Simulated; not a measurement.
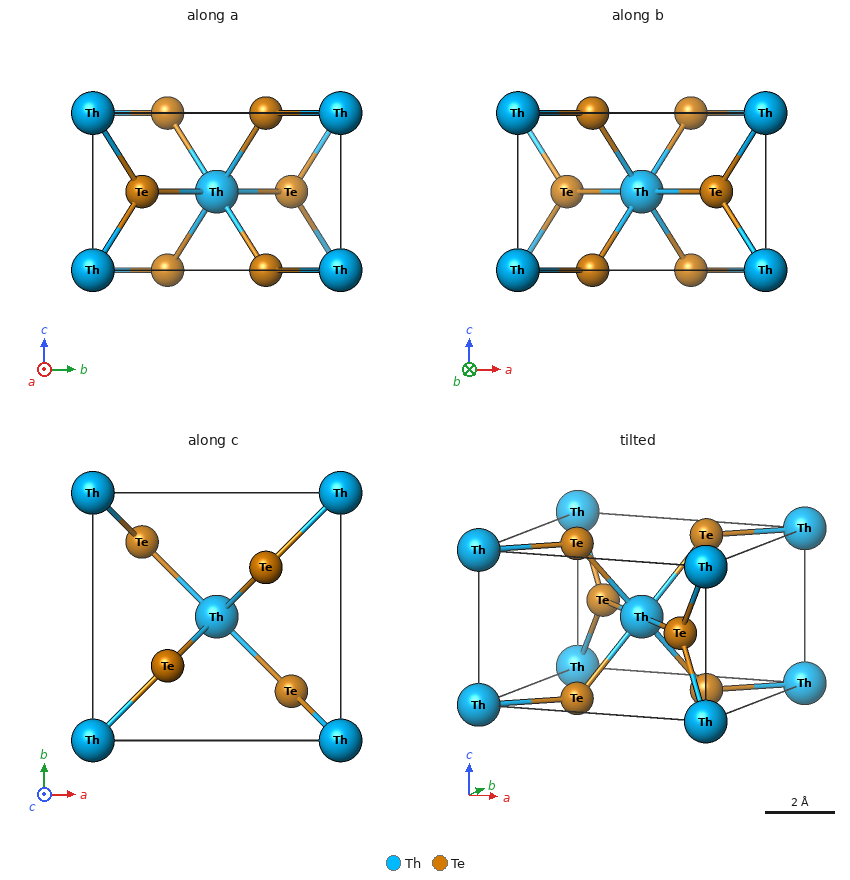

The figure gives a ball-and-stick picture of the atoms, viewed along the a axis, along the b axis, along the c axis and slightly off an axis. One conventional unit cell is outlined, and atoms on its boundary appear in each equivalent place.

Lattice parameters: a = 7.272 Å, b = 7.272 Å, c = 4.615 Å, α = 90.00°, β = 90.00°, γ = 90.00°.

Q: Reconstruct the structure as a table of Wyckoff sites, with free fractional coordinates to two decimals.

A: Space group P4_2/mnm (No. 136).
```csv
atom,site,x,y,z
Th,2a,0.00,0.00,0.00
Te,4f,0.30,0.30,0.00
```

It derives from a structure type filled with these elements by a generator (whether the compound takes this form wasn't checked). The atoms were relaxed in a fixed cell with DFT PBEsol, scalar-relativistic, plane waves, PAW.

Run time: the PBEsol relaxation behind this (6 atoms in its input) took 43 s on 4 threads (processor not recorded). The program was a development build.
